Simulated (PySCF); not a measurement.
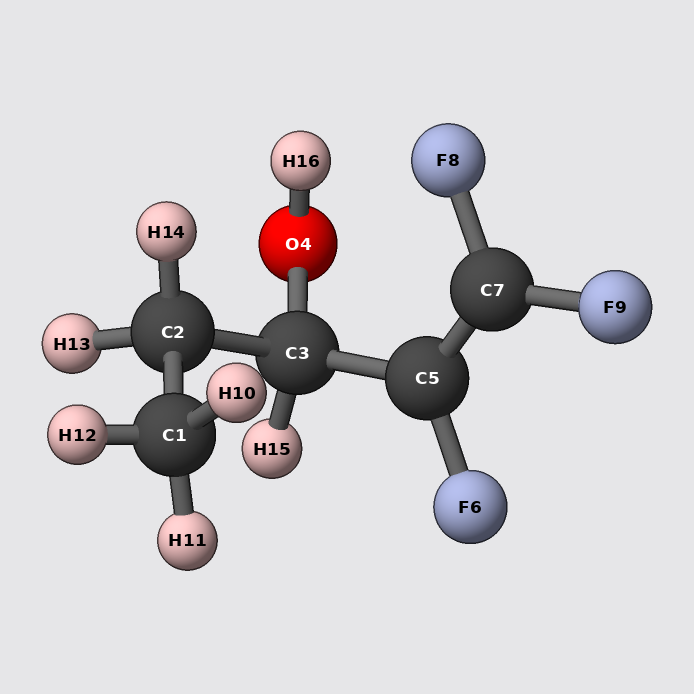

Geometry: a frame of a GFN2-xTB molecular-dynamics simulation, not a minimum. Method: GIAO PBE0/pcSseg-1 NMR shielding, non-relativistic, gas phase (PySCF 2.14.0). Principal shieldings σ11 ≤ σ22 ≤ σ33, span Ω = σ33 − σ11, skew κ = 3(σiso − σ22)/Ω.

Give the shielding tensors of the O atoms.

| atom | σ11 | σ22 | σ33 | σiso | Ω | κ |
| --- | --- | --- | --- | --- | --- | --- |
| O4 | 228.4 | 283.2 | 287.7 | 266.4 | 59.2 | −0.85 |

Shieldings and span in ppm.

Run time: the PBE0/pcSseg-1 NMR shielding run behind this (16 atoms in its input) took 1.8 min of wall time on one thread (processor not recorded).
